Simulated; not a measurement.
Single-point calculation of Ga$_{2}$Sb$_{3}$

The run: single-point calculation of Ga$_{2}$Sb$_{3}$ (10 atoms in the cell). Method and program: DFT, PBE, plane waves, PAW, no spin polarisation.

The structure was made by swapping elements on the sites of another compound; it need not be a known phase. Some settings of this run were made unusual or wrong on purpose.

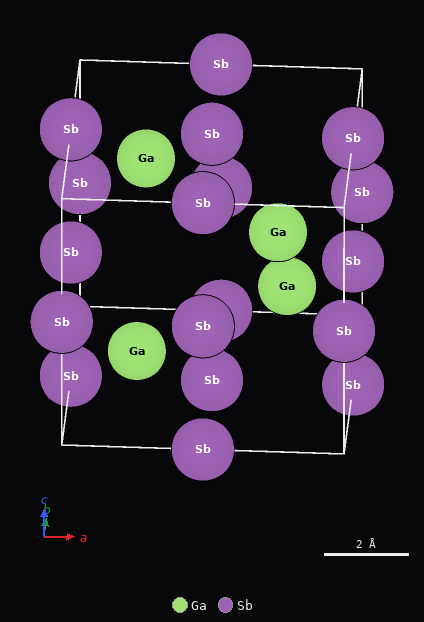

*The structure as given in the input (spheres-only view of the cell of the calculation, seen at an oblique angle).*

### Input
```yaml
crystal:
  lattice:
    - [6.7605410781, 0.0, 0.0]
    - [0.0, 6.7605410781, 0.0]
    - [0.0, 0.0, 6.7605410781]
  atoms:
    - { symbol: Ga, position: [0.25, 0.25, 0.25] }
    - { symbol: Ga, position: [0.25, 0.75, 0.75] }
    - { symbol: Ga, position: [0.75, 0.75, 0.25] }
    - { symbol: Ga, position: [0.75, 0.25, 0.75] }
    - { symbol: Sb, position: [0.0, 0.5, 0.5] }
    - { symbol: Sb, position: [0.0, 0.5, 0.0] }
    - { symbol: Sb, position: [0.5, 0.0, 0.5] }
    - { symbol: Sb, position: [0.0, 0.0, 0.5] }
    - { symbol: Sb, position: [0.5, 0.0, 0.0] }
    - { symbol: Sb, position: [0.5, 0.5, 0.0] }
basis:
  ecutwfc: 420
kpoints:
  mp_grid: { grid: [6, 6, 6] }
hamiltonian:
  xc: pbe
scf:
  occupations: { method: methfessel_paxton, width: 5.0 }
  max_iter: 75
output:
  forces: true
  eigenvalues: true
  stress: true
```

Hardware: 1 thread of Arm Neoverse V2, 24 GiB of memory available, shared host.

Launch command:
```bash
dft run input.yaml --threads 1 --pin off --max-ram 2560MiB --backend cpu --events-out ev --progress --plain --runs-dir out
```

### What the program printed
```
band count auto-derived: 199 (N_el = 142.0; filled up to band 71; 86 by the electrons, moments and atoms)
Engine: dft, aarch64-unknown-linux-gnu
Pseudopotentials: kind: paw
Pseudopotential: Ga, paw, valence charge 13, recommended cutoff 420 eV (normal), Ga.paw
Pseudopotential: Sb, paw, valence charge 15, recommended cutoff 420 eV (normal), Sb.paw
Functional definition: PBE
  parameter kappa = 0.804
  parameter beta = 0.06672455060314922
  exchange = pbe_x(kappa = kappa, mu = beta*pi^2/3)
  correlation = pbe_c(beta = beta)
Crystal: 10 atoms, lattice volume = 308.990 Å³
Basis set: ecut = 420 eV, 6031 PW (Γ), exchange–correlation on 96×96×96 points (8 copies of the dense FFT grid, shifted against one another)
Bands: 199, of which v1, the nominal top of the filled ones, is band 71 counted from 1 (70 counted from 0)
Symmetry: 48 space group operations
Space group: Pn-3m (ITA 224), of the structure as read, at distance tolerance 6.8e-5 Å
k-points: 20 of 216
Non-local potential: Ga, projectors of the file, l = 0: 2, l = 1: 2, l = 2: 3, l = 3: 1
Non-local potential: Sb, projectors of the file, l = 0: 2, l = 1: 2, l = 2: 2, l = 3: 2
PAW form: soft (Blöchl's): semilocal exchange-correlation on the pseudo side does not see the compensation charge
PAW one-centre angular grid: Ga, 590 points (default); XC on 64 Gauss nodes
PAW one-centre angular grid: Sb, 590 points (default); XC on 64 Gauss nodes
Initial density: superposition of atomic densities (neutral atoms: chi_scale 0, normalization atom), corrected by the library's trained network
Initial wavefunctions: pseudopotential atomic-orbital guess
Functional: x = pbe(κ = 0.804, μ = 0.2195149727645171), c = pbe(β = 0.06672455060314922)
SCF iter   1: F=—  HF=-54037.488365 eV  |F-HF|=—  |Δ(HF+E_count)|=         —  Δρ=4.83e-3  dr2=1.10e-1  ethr=1.77e-3  ⟨swp⟩=9.6  Hψ=26475  notcnv=0
preconditioner: auto → LDOS  [metal: Δε(μ)=0.077 eV  Ē_g=25.065 eV  σ=5.000 eV  W_gap=0.01  n_scr=80 (ndim 8)  ℏωp=19.1 eV  f_vac=0.107  D(μ)=5.55/eV (n_scr^D=26)  β→1.0]
SCF iter   2: F=—  HF=-54037.459988 eV  |F-HF|=—  |Δ(HF+E_count)|=   2.84e-2  S|Δr|=    0.00e0  Δρ=1.68e-3  dr2=4.86e-3  ethr=7.74e-5  ⟨swp⟩=2.0  Hψ=5988  notcnv=0
SCF iter   3: F=—  HF=-54037.464532 eV  |F-HF|=—  |Δ(HF+E_count)|=   4.54e-3  S|Δr|=    0.00e0  Δρ=1.14e-3  dr2=2.99e-3  ethr=3.42e-6  ⟨swp⟩=2.0  Hψ=6129  notcnv=0
SCF iter   4: F=—  HF=-54037.461827 eV  |F-HF|=—  |Δ(HF+E_count)|=   2.71e-3  S|Δr|=    0.00e0  Δρ=3.65e-4  dr2=2.93e-4  ethr=2.11e-6  ⟨swp⟩=2.0  Hψ=4919  notcnv=0
SCF iter   5: F=—  HF=-54037.461632 eV  |F-HF|=—  |Δ(HF+E_count)|=   1.94e-4  S|Δr|=    0.00e0  Δρ=6.75e-5  dr2=1.04e-5  ethr=2.06e-7  ⟨swp⟩=2.8  Hψ=6506  notcnv=0
SCF iter   6: F=—  HF=-54037.461543 eV  |F-HF|=—  |Δ(HF+E_count)|=   8.93e-5  S|Δr|=    0.00e0  Δρ=8.69e-6  dr2=3.24e-7  ethr=7.29e-9  ⟨swp⟩=2.0  Hψ=5881  notcnv=0
SCF iter   7: F=-54037.461543 eV  HF=-54037.461543 eV  |F-HF|=1.15e-8  |Δ(HF+E_count)|=   2.80e-7  S|Δr|=    0.00e0  Δρ=1.66e-6  dr2=1.07e-8  ethr=7.04e-11  ⟨swp⟩=10.6  Hψ=17505  notcnv=0
SCF 1 converged in 7 iterations: F = -54037.461543 eV  dr2 = 1.07e-8
  greatest PAW one-centre occupation: 0.996 electrons in one spin orbital (limit 2), on the Sb atom at site 8 (counted from 0), in its partial waves of l = 2
SCF converged after 7 iterations
Stability not checked: this state was not tested for a lower state beside it, because cold or Methfessel-Paxton smearing, or corrected tetrahedra, fill the levels in a way that the test cannot read (fill_not_monotonic; see scf.lower_state_search)
Free energy (F): -54037.461543 eV
Harris-Foulkes:  -54037.461543 eV  (|F-HF|=1.15e-8)
Internal energy: -54035.470966 eV  (E = F + TS)
E sigma→0 (E₀):  -54036.963899 eV
Entropy (-TS):   -1.990577 eV (-199.058 meV/atom)
Fermi energy:    7.567102 eV
--- Per-component energies (eV) ---
  E_band       = -1472.648177
  E_kinetic    = 1699.694218
  E_local      = -19587.778470  (includes V_loc(G=0)·N_el)
  E_nonlocal   = 3858.075725
  E_hartree    = 8971.484996
  E_xc         = -1106.579939
  E_vxc        = -807.201007  (∫ρ·V_xc dr)
  E_paw        = -35388.101060  (= ΣΔE_a)
  E_vpaw       = -4578.403820  (= ΣTr[D̂ρ^β])
  E_aug_tail   = -0.000442  (compensation charges beyond the density's cutoff)
  E_ewald      = -12482.265994
  E_smearing   = -1.990577  (= −TS)
  E_closure    = -0.000000  (closes the sum)
  Σ components = -54037.461543   (vs F -54037.461543, Δ=0.00e0)
--- Forces (eV/Å), atoms counted from 1 ---
  atom   1  Ga     0.00000000     0.00000000    -0.00000000
  atom   2  Ga     0.00000000     0.00000000    -0.00000000
  atom   3  Ga     0.00000000     0.00000000    -0.00000000
  atom   4  Ga     0.00000000     0.00000000     0.00000000
  atom   5  Sb     0.00000000    -0.00000000    -0.00000000
  atom   6  Sb    -0.00000000    -0.00000000    -0.00000000
  atom   7  Sb     0.00000000     0.00000000     0.00000000
  atom   8  Sb     0.00000000     0.00000000     0.00000000
  atom   9  Sb     0.00000000    -0.00000000     0.00000000
  atom  10  Sb     0.00000000     0.00000000     0.00000000
  max |Σ_I F_I| component: 9.40e-19 eV/Å
--- Stress (GPa, compression-positive) ---
        2.684243      -0.000000       0.000000
        0.000000       2.684243       0.000000
        0.000000       0.000000       2.684243
  P = ⅓ Tr σ = 2.6842 GPa (26.842 kbar)
--- Band table (eV; the first three rows and the last of 20) ---
  k-point 0: bands = ["-21.5839", "-21.5691", "-21.5691", "-21.5444", "-21.5444", "-21.5444", "-21.5431", "-21.5431", "-21.5431", "-21.5363", "-21.5363", "-21.5195", "-21.5142", "-21.5142", "-21.5142", "-21.5126", "-21.5126", "-21.5126", "-21.5082", "-21.5082", "-21.5082", "-21.5066", "-21.5066", "-21.5066", "-21.4873", "-21.4849", "-21.4849", "-21.4821", "-21.4821", "-21.4807", "-7.3696", "-7.3696", "-7.3391", "-7.3391", "-7.3391", "-7.3286", "-7.3286", "-7.3286", "-7.3242", "-7.3061",
      "-7.3061", "-7.3061", "-7.3015", "-7.3015", "-7.3015", "-7.3001", "-7.3001", "-7.2983", "-7.2983", "-7.2983", "-4.1031", "-2.5659", "-2.5659", "-0.4723", "-0.4723", "-0.1071", "0.5205", "0.5205", "0.5205", "3.1126", "3.1126", "3.1126", "5.0257", "5.0257", "5.0257", "5.3577", "6.1328", "6.1328", "6.1328", "7.5053", "7.5053", "7.5053", "8.1933", "8.1933", "8.1933", "8.4813", "10.4924", "10.4924", "10.4924", "10.9393",
      "10.9393", "10.9393", "11.1873", "12.5819", "12.5819", "13.6728", "13.6728", "13.7439", "13.7439", "13.7439", "13.8862", "13.8862", "13.8862", "14.2851", "14.2851", "14.2851", "14.9487", "15.1903", "16.8808", "16.8808", "17.1562", "17.1562", "17.1562", "17.6846", "18.1759", "18.1759", "18.1759", "18.5053", "18.5053", "18.5053", "18.7950", "18.7950", "18.7950", "18.8047", "18.8047", "18.8047", "19.4069", "19.4069", "19.6506", "19.6506",
      "19.6506", "19.6656", "19.6656", "20.3867", "20.3867", "20.3867", "21.3136", "21.6623", "21.8521", "21.8521", "21.8521", "24.2557", "24.2557", "24.2557", "24.3824", "24.3824", "24.3824", "25.9465", "25.9465", "25.9465", "26.1026", "26.1026", "26.3691", "26.3691", "26.3691", "26.5300", "26.5300", "26.5300", "26.8223", "26.8223", "26.8986", "26.8986", "26.8986", "27.2175", "27.2175", "27.2175", "27.3174", "27.3174", "27.3174", "28.7126",
      "28.7126", "28.7126", "28.8223", "28.8223", "28.8949", "28.9221", "29.3235", "29.3235", "29.3235", "30.2982", "30.3820", "30.3820", "30.3820", "30.5608", "30.7344", "30.7344", "30.7344", "31.2521", "31.2521", "31.5653", "31.5653", "31.5653", "31.7183", "31.7183", "31.7183", "31.8943", "31.9256", "31.9256", "31.9256", "32.1214", "32.2161", "32.2161", "33.0626", "33.0626", "33.0626", "33.3239", "33.3239", "33.3239", "33.7620"]
  k-point 1: bands = ["-21.5818", "-21.5694", "-21.5653", "-21.5443", "-21.5436", "-21.5436", "-21.5431", "-21.5422", "-21.5422", "-21.5370", "-21.5338", "-21.5187", "-21.5144", "-21.5144", "-21.5141", "-21.5127", "-21.5127", "-21.5127", "-21.5089", "-21.5089", "-21.5081", "-21.5072", "-21.5072", "-21.5067", "-21.4887", "-21.4877", "-21.4849", "-21.4846", "-21.4822", "-21.4821", "-7.3675", "-7.3671", "-7.3410", "-7.3385", "-7.3385", "-7.3317", "-7.3291", "-7.3291", "-7.3227", "-7.3066",
      "-7.3058", "-7.3058", "-7.3021", "-7.3017", "-7.3017", "-7.3004", "-7.3000", "-7.2986", "-7.2986", "-7.2985", "-4.0308", "-2.7199", "-2.4779", "-0.7337", "-0.4800", "-0.3211", "0.5413", "0.5413", "1.0125", "3.0947", "3.0947", "3.5613", "4.4271", "4.8562", "4.8562", "5.8596", "6.1628", "6.1677", "6.1677", "7.3033", "7.4825", "7.4825", "8.0967", "8.6628", "8.6628", "8.9588", "9.4366", "10.3222", "10.3942", "10.3942",
      "11.0942", "11.0942", "11.5256", "12.0680", "12.8009", "12.8009", "13.1559", "13.5256", "13.6362", "13.6580", "13.6580", "13.8738", "14.2687", "14.5335", "15.0285", "15.0285", "15.1930", "15.6018", "16.5594", "16.5709", "16.8574", "16.8574", "17.2085", "17.7192", "17.7192", "17.7257", "17.8903", "17.9941", "17.9941", "18.3539", "18.5378", "18.7499", "19.0280", "19.0280", "19.2847", "19.3576", "19.5465", "19.5465", "19.8457", "19.8457",
      "20.0321", "20.2798", "20.2972", "20.5813", "21.4278", "21.4278", "21.8773", "21.9400", "22.3883", "22.3883", "23.1202", "23.1202", "23.2292", "23.3228", "23.6991", "24.4409", "24.4409", "24.6864", "25.1644", "25.2083", "25.2083", "25.5161", "25.5766", "25.9474", "25.9474", "26.1356", "26.3590", "26.4802", "26.7927", "26.7927", "27.0110", "27.1706", "27.1706", "27.3911", "27.3911", "27.6648", "27.6648", "27.7433", "27.8506", "28.1189",
      "28.5889", "28.5889", "29.1116", "29.2076", "29.2152", "29.5433", "29.5433", "29.7748", "29.7748", "29.8475", "29.9703", "29.9805", "30.1660", "30.6682", "30.6683", "30.7593", "30.9076", "31.2293", "31.2766", "31.2766", "31.3371", "31.6169", "31.6169", "31.6214", "31.6770", "31.7728", "31.7728", "31.9834", "32.0963", "32.1483", "32.4334", "32.5006", "32.5006", "32.8986", "33.3452", "33.3592", "33.3607", "33.4074", "33.6992"]
  k-point 2: bands = ["-21.5772", "-21.5706", "-21.5559", "-21.5440", "-21.5434", "-21.5419", "-21.5419", "-21.5404", "-21.5404", "-21.5396", "-21.5260", "-21.5156", "-21.5149", "-21.5149", "-21.5138", "-21.5132", "-21.5132", "-21.5130", "-21.5099", "-21.5099", "-21.5087", "-21.5087", "-21.5078", "-21.5070", "-21.4984", "-21.4974", "-21.4856", "-21.4852", "-21.4826", "-21.4823", "-7.3618", "-7.3602", "-7.3465", "-7.3397", "-7.3370", "-7.3370", "-7.3304", "-7.3304", "-7.3189", "-7.3091",
      "-7.3049", "-7.3049", "-7.3026", "-7.3023", "-7.3023", "-7.3011", "-7.2997", "-7.2992", "-7.2992", "-7.2988", "-3.8191", "-3.0842", "-2.2182", "-1.2706", "-0.4989", "-0.4769", "0.5850", "0.5850", "1.8738", "3.0412", "3.0412", "3.6475", "4.6556", "4.6931", "4.6931", "5.9012", "5.9012", "6.2092", "6.2116", "7.2376", "7.7445", "7.9030", "8.0675", "8.0675", "9.3210", "9.3210", "9.6644", "9.7743", "10.1535", "10.1535",
      "11.2756", "11.3813", "11.3813", "11.8112", "11.8112", "12.3096", "12.6363", "13.1177", "13.1177", "13.5335", "13.6297", "14.1443", "14.3047", "14.9690", "15.0008", "15.5315", "15.5315", "16.1782", "16.2576", "16.2576", "16.3588", "16.6538", "17.2621", "17.2621", "17.4771", "17.9214", "17.9521", "17.9521", "18.0962", "18.1689", "18.4717", "18.8369", "19.0593", "19.0593", "19.2941", "19.5259", "20.5481", "20.5481", "20.8431", "21.0880",
      "21.2270", "21.2270", "21.3935", "21.4460", "21.5820", "21.5820", "21.7459", "22.1863", "22.6700", "22.9236", "23.0007", "23.0007", "23.5861", "23.5870", "23.5870", "23.7725", "23.7725", "24.0507", "24.2036", "24.5010", "24.6020", "24.6020", "24.7446", "24.8186", "25.1420", "25.2383", "25.2383", "26.0143", "26.0143", "26.5555", "26.6375", "26.8069", "26.8069", "27.2022", "27.2022", "27.8808", "27.8808", "27.9496", "28.5009", "28.6380",
      "28.6380", "28.6547", "28.8307", "29.1308", "29.3717", "29.3717", "29.4175", "29.4846", "29.4846", "29.6229", "29.7907", "29.8655", "30.4118", "30.8316", "30.9027", "30.9311", "31.0315", "31.0315", "31.2049", "31.2049", "31.4714", "31.5369", "31.5369", "31.5975", "31.8141", "31.8619", "31.8619", "32.2171", "32.5564", "32.7648", "33.0767", "33.0767", "33.1247", "33.1847", "33.3931", "33.6796", "33.6796", "33.7322", "33.8154"]
  k-point 19: bands = ["-21.5382", "-21.5364", "-21.5364", "-21.5351", "-21.5351", "-21.5345", "-21.5333", "-21.5333", "-21.5333", "-21.5333", "-21.5333", "-21.5333", "-21.5155", "-21.5155", "-21.5155", "-21.5147", "-21.5147", "-21.5147", "-21.5135", "-21.5135", "-21.5135", "-21.5135", "-21.5135", "-21.5135", "-21.5029", "-21.5029", "-21.5029", "-21.5028", "-21.5028", "-21.5028", "-7.3601", "-7.3601", "-7.3601", "-7.3376", "-7.3376", "-7.3376", "-7.3342", "-7.3342", "-7.3083", "-7.3083",
      "-7.3083", "-7.3027", "-7.3015", "-7.3015", "-7.2999", "-7.2999", "-7.2999", "-7.2993", "-7.2993", "-7.2993", "-2.5186", "-2.5186", "-2.5186", "-2.1635", "-2.1635", "-2.1635", "0.6614", "3.3284", "3.3284", "3.3284", "3.7374", "5.0269", "5.0269", "5.0269", "5.4540", "5.4540", "6.1142", "6.1142", "6.1142", "6.3247", "6.3247", "6.3247", "6.9425", "6.9425", "8.8970", "8.8970", "8.8970", "9.4525", "9.4525", "9.4525",
      "10.2886", "12.5014", "12.7227", "12.7227", "12.7385", "12.7385", "12.7385", "13.8199", "13.8728", "13.8728", "13.8728", "14.8224", "14.8224", "14.8425", "14.8425", "14.8425", "15.1547", "15.1968", "15.1968", "15.1968", "15.3714", "15.3714", "15.3714", "17.3389", "17.3389", "17.3389", "17.9275", "18.7628", "18.7628", "18.7628", "20.0464", "20.0464", "20.0464", "20.0498", "20.0498", "20.0498", "21.2085", "21.2085", "21.2085", "21.6642",
      "21.6642", "21.6642", "21.7369", "21.9040", "21.9040", "21.9040", "22.5332", "22.5332", "22.5383", "22.5383", "23.6416", "23.6416", "23.6416", "24.1505", "24.1505", "24.1505", "24.4542", "24.8324", "24.8324", "24.8324", "24.8425", "24.8425", "24.9825", "25.0147", "26.0070", "26.0070", "26.0070", "26.1998", "26.1998", "26.3441", "26.4600", "26.4600", "26.4600", "26.8178", "26.8178", "26.8178", "27.4812", "27.4812", "27.4812", "27.9169",
      "27.9169", "27.9169", "28.0444", "28.0444", "28.1460", "28.1460", "28.8639", "28.8639", "28.8639", "28.8774", "28.8774", "28.8774", "29.1300", "29.1300", "29.1300", "29.2269", "29.4298", "29.4298", "29.4298", "29.4474", "30.9086", "30.9086", "30.9086", "30.9198", "30.9198", "30.9198", "31.4757", "31.4757", "31.4757", "32.3454", "32.3454", "32.3454", "32.7197", "32.7197", "32.8278", "32.8278", "32.8278", "33.6975", "33.6975"]
```

### Outcome

- outcome: converged
- space group (tolerance 0.01 Å): Pn-3m (224)
- electrons treated: 142
- free energy: −54037.4615 eV
- Fermi energy: 7.567 eV
- gap on the k-point mesh: none (metallic)
- pressure: 2.68 GPa
- largest force (length of the vector): under 0.001 eV/Å
- wall time: 66 s
- peak memory: 1.2 GiB

### What went wrong

The input was spoiled on purpose: a smearing of electronvolts (`scf.occupations`). So wide a smearing fills empty bands and washes out gaps and moments. The program still converged, but the numbers can't be taken as results for the intended system.
